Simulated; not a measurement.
## Electronic structure of CH5ClMoN2O in real space

```json
{"atom": "C", "x (Å)": "-0.2895", "y (Å)": "-1.4251", "z (Å)": "1.4118"}
{"atom": "Cl", "x (Å)": "-0.5969", "y (Å)": "3.1299", "z (Å)": "0.2117"}
{"atom": "Mo", "x (Å)": "0.1169", "y (Å)": "1.0186", "z (Å)": "-0.3674"}
{"atom": "N", "x (Å)": "1.6710", "y (Å)": "1.1469", "z (Å)": "-1.0819"}
{"atom": "N", "x (Å)": "-0.9799", "y (Å)": "0.3781", "z (Å)": "-1.5269"}
{"atom": "O", "x (Å)": "0.1938", "y (Å)": "-0.1648", "z (Å)": "1.0604"}
{"atom": "H", "x (Å)": "0.5001", "y (Å)": "-2.1859", "z (Å)": "1.2892"}
{"atom": "H", "x (Å)": "-1.1612", "y (Å)": "-1.7107", "z (Å)": "0.7977"}
{"atom": "H", "x (Å)": "-0.5940", "y (Å)": "-1.4109", "z (Å)": "2.4711"}
{"atom": "H", "x (Å)": "2.4117", "y (Å)": "1.1061", "z (Å)": "-1.7769"}
{"atom": "H", "x (Å)": "-1.2065", "y (Å)": "0.0611", "z (Å)": "-2.4683"}
```

Geometry: PBE0-D4/def2-SVP; core potentials replace the inner electrons of Mo.

Level of theory: isolated molecule in a Gaussian basis; Kohn-Sham density functional theory, functional PBE0.

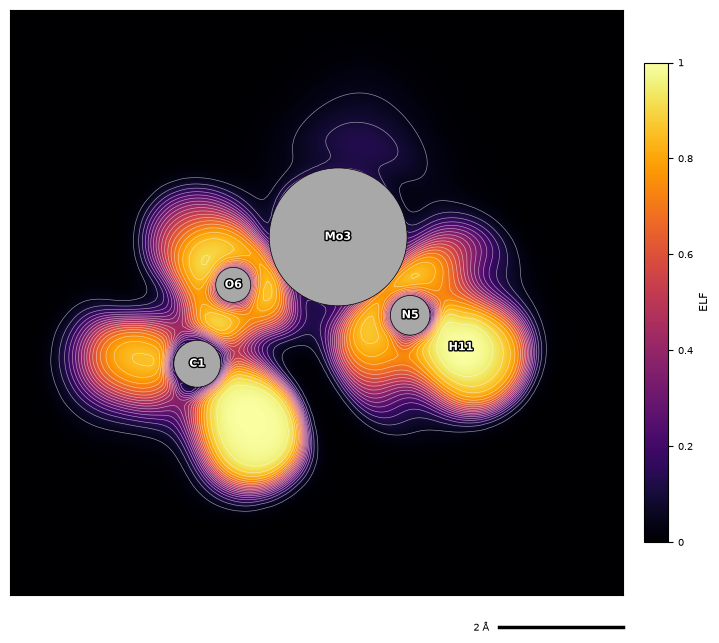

Figure 1. Electron localisation function on the plane of atoms C1, O6 and Mo3. Grey discs cover the atomic cores.

Q: What do the fields say about this system?

A: The section cuts through C, Mo, N, O and H sites. C–O (1.39 Å): the ELF peaks at about 0.90 between the atoms (a polar covalent bond). Mo–N (1.72 Å): the ELF peaks at about 0.75 in the valence shell of N, 0.6 Å from its nucleus, and drops to about 0.40 between the two atoms. Mo–O (1.86 Å): the ELF peaks at about 0.80 in the valence shell of O, 0.5 Å from its nucleus, and drops to about 0.25 between the two atoms. N–H (1.02 Å): the ELF climbs to about 1 towards the hydrogen, as it does in any bond to H: an ordinary covalent bond to hydrogen.

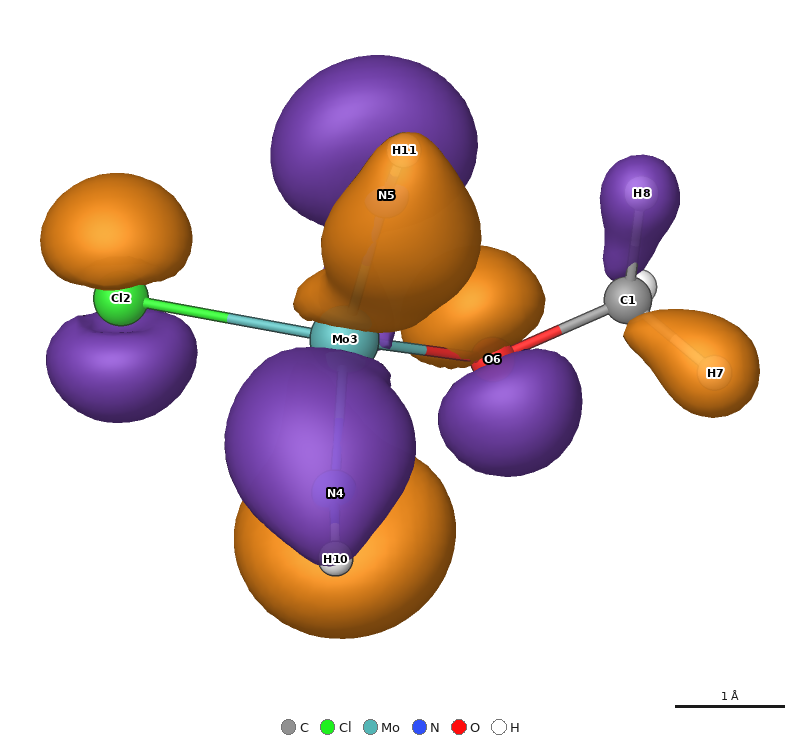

Figure 2. The HOMO at ±0.1 Å⁻³ᐟ² (orange and purple are the two phases), seen at an oblique angle.

Q: Describe this orbital and give its energy.

A: By Hirshfeld shares it lies mainly on N4 (about 35 %), N5 (about 25 %), O6 (about 15 %), Mo3 (about 10 %) and Cl2 (about 10 %); largely a combination of lone pairs on N4, N5, O6 and Cl2. Its energy is −7.90 eV.

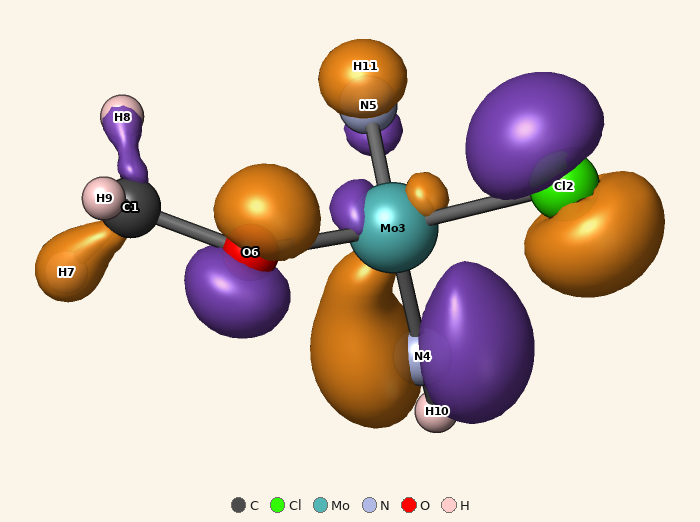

Figure 3. The HOMO−1 at ±0.15 Å⁻³ᐟ² (orange and purple are the two phases), seen at a tilt.

Q: What is the character of this orbital?

A: By Hirshfeld shares it lies mainly on N4 (about 30 %), Cl2 (about 30 %), O6 (about 15 %) and Mo3 (about 10 %); largely a combination of lone pairs on N4, Cl2 and O6. Its energy is −8.12 eV.

Run time: the run behind this (11 atoms in its input) took 8.4 s of wall time on 2 threads of Arm Neoverse V2. Command: `dft run input.yaml --threads 2 --pin off --max-ram 6090MiB --events-out events.jsonl --progress --plain --runs-dir runs`. The host was shared, and the program was a development build.
